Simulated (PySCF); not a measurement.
# Excited-state calculation of C6H10OSi

- system: C6H10OSi
- method: TDDFT B97-2/STO-3G, vertical, gas phase, core orbitals frozen in the response (PySCF 2.14.0)

The geometry comes from this level: GFN2-xTB. It belongs to a series of runs on one base structure; here: B97-2/STO-3G; 6 states; conv 1e-11.

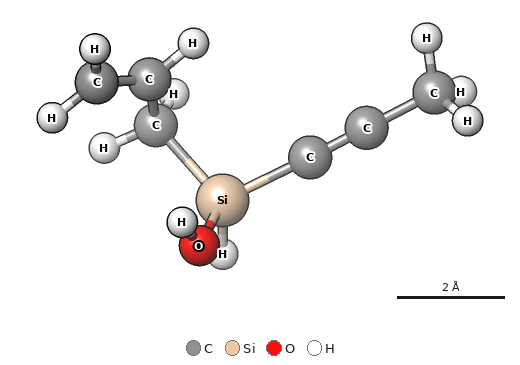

Fig. 1: The structure as given in the input (ball-and-stick view, seen at a tilt). Bond lengths as drawn: C–C 1.21 to 1.49 Å, C–H 1.08 to 1.09 Å, C–Si 1.85 to 1.92 Å, H–O 0.95 Å, H–Si 1.46 Å and O–Si 1.63 Å.

Results in brief

| quantity | value |
| --- | --- |
| outcome | converged |
| total energy | −592.070475 hartree |
| HOMO | −4.29 eV |
| LUMO | 3.42 eV |
| dipole moment | 0.90 D |
| mean polarisability | 48.02 a.u. |
| lowest singlet excitation | 6.94 eV |
| hardware | 1 CPU thread, shared host |
| wall time | 12 s |
| peak memory | 0.48 GiB |

Settings noted for this run: B97-2/STO-3G; 6 states; conv 1e-11.

The input
```
{"job": {"kind": "uv", "xc": "B97-2", "basis": "STO-3G", "nstates": 6, "ntriplets": 5, "tda": false, "scf": {"conv": 1e-11}}, "charge": 0, "multiplicity": 1}
C     -2.975469     0.683565     0.040072
C     -1.820556     0.417623    -0.547145
C     -1.314439    -0.948041    -0.838114
Si    -0.002596    -1.458471     0.467006
O     -0.623268    -1.348232     1.968439
C      1.442077    -0.329561     0.218662
C      2.371538     0.411148     0.018823
C      3.488880     1.297872    -0.215852
H     -3.291066     1.690056     0.257707
H     -3.665540    -0.100394     0.309852
H     -1.147361     1.225381    -0.806475
H     -2.137170    -1.663127    -0.823649
H     -0.865874    -0.973534    -1.830019
H      0.373868    -2.863890     0.379695
H     -1.173375    -0.611264     2.221364
H      3.990035     1.525728     0.724576
H      4.201019     0.823829    -0.891014
H      3.140537     2.227626    -0.665582
```

The first line tells a small driver script what to run in PySCF; the rest is the geometry in Å.

Command:
```bash
OMP_NUM_THREADS=1 python <driver script> task.json out
```

The program's output
```
final grid: 144104 points
cycle   1  E = -591.9437111150  dE =  9.615e-01  |g| = 5.911e-01  |ddm| = 5.449e+00
cycle   2  E = -591.8844933642  dE =  5.922e-02  |g| = 7.783e-01  |ddm| = 1.906e+00
cycle   3  E = -592.0593602436  dE = -1.749e-01  |g| = 1.990e-01  |ddm| = 1.164e+00
cycle   4  E = -592.0685971873  dE = -9.237e-03  |g| = 8.160e-02  |ddm| = 2.698e-01
cycle   5  E = -592.0703940177  dE = -1.797e-03  |g| = 1.579e-02  |ddm| = 1.063e-01
cycle   6  E = -592.0704626408  dE = -6.862e-05  |g| = 6.210e-03  |ddm| = 2.676e-02
cycle   7  E = -592.0704740418  dE = -1.140e-05  |g| = 1.657e-03  |ddm| = 9.307e-03
cycle   8  E = -592.0704748976  dE = -8.558e-07  |g| = 2.644e-04  |ddm| = 2.339e-03
cycle   9  E = -592.0704749205  dE = -2.293e-08  |g| = 3.976e-05  |ddm| = 4.197e-04
cycle  10  E = -592.0704749211  dE = -5.591e-10  |g| = 6.277e-06  |ddm| = 6.891e-05
cycle  11  E = -592.0704749211  dE = -1.546e-11  |g| = 1.294e-06  |ddm| = 1.261e-05
cycle  12  E = -592.0704749211  dE = -9.095e-13  |g| = 3.406e-07  |ddm| = 2.532e-06
converged SCF energy = -592.0704749211

Static polarisability (au): isotropic 48.023, principal 29.598 44.169 70.302

Singlet excitations
state   eV       nm        f      main configurations
  1   6.9385    178.7   0.03957   H->L 0.94
  2   7.5588    164.0   0.09594   H-1->L 0.84, H-4->L 0.09
  3   7.6775    161.5   0.00084   H-2->L 0.57, H-2->L+1 0.20
  4   8.0270    154.5   0.00491   H->L+1 0.92
  5   8.0517    154.0   0.00380   H-1->L+1 0.26, H-2->L 0.25, H-1->L+2 0.14
  6   8.1629    151.9   0.00285   H-3->L 0.53, H-2->L+2 0.16, H-4->L 0.12

Triplet excitations (Tamm-Dancoff, eV): 5.0936 6.2196 6.8539 7.0263 7.0503
```

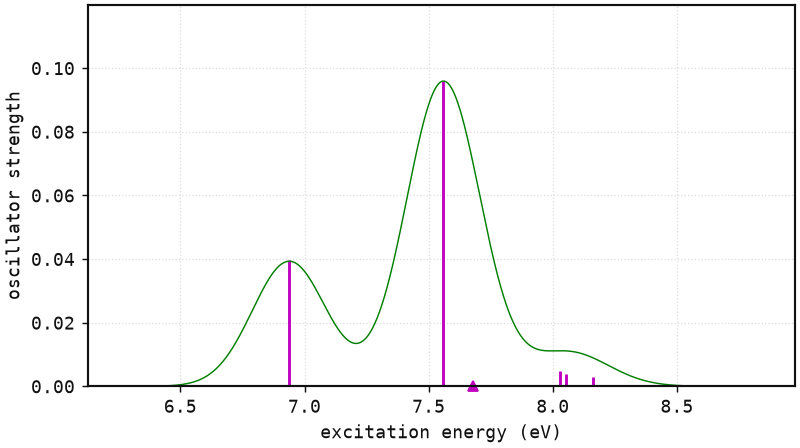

Fig. 2: Computed excitations as sticks (degenerate states added up, dark ones marked on the axis), with a Gaussian envelope of 0.35 eV full width at half maximum, scaled to the tallest. Of the 6 states the lowest lies at 6.94 eV (f = 0.040); the strongest line is at 7.56 eV, or 164 nm (f = 0.096).

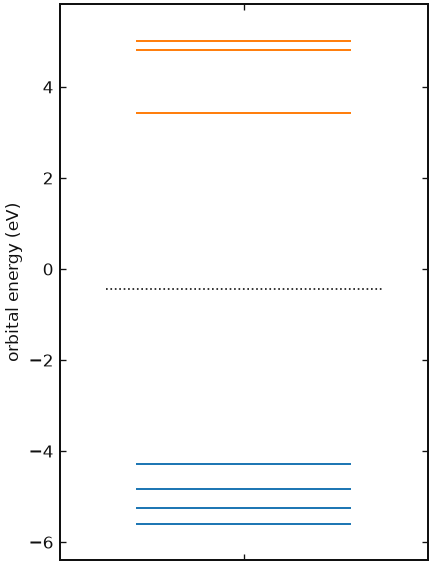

Fig. 3: Orbital energies near the frontier; the dotted line parts filled from empty levels, and levels within 0.02 eV of each other stand side by side. Highest filled −4.29 eV, lowest empty 3.42 eV, 7.71 eV apart.

Hardware: one thread of Arm Neoverse N1. The machine was shared with other jobs.
